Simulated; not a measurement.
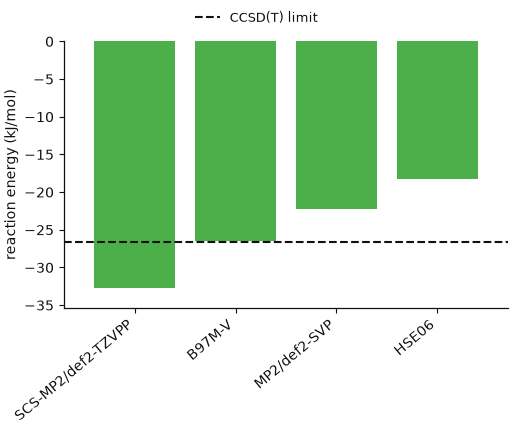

Electronic reaction energy of AlSiH₅S₂ ([SiH3][S][AlH][SH]) + BH₂O₂Cl (OB(O)Cl) → BSiH₄O₂Cl (OB(Cl)O[SiH3]) + AlH₃S₂ ([SH][AlH][SH]) (SMILES in brackets) at several levels (functionals in def2-TZVPP unless a basis is named), isolated molecules at PBE0-D4 triple-zeta geometries, minima by their frequencies, no zero-point or thermal terms. The line is frozen-core CCSD(T) at the basis limit (MP2 extrapolated from triple and quadruple zeta, plus CCSD(T) less MP2 in a smaller set). No dispersion term is added to HSE06. The distance of SCS-MP2/def2-TZVPP and MP2/def2-SVP to the limit includes basis error.

> What do zero-point energy and temperature add?

Zero-point change −7.6 kJ/mol; at 298.15 K and 1 bar the CCSD(T) limit plus thermal terms gives an enthalpy of reaction of −33.5 and a free energy of −33.3 kJ/mol (harmonic PBE0-D4 modes, ideal gas).

> Which level comes closest to the line (CCSD(T) limit), and which misses most?

Closest B97M-V (−26.5 kJ/mol), against −26.6 kJ/mol; farthest HSE06 (−18.3 kJ/mol).

Note: one conformer of each flexible molecule.
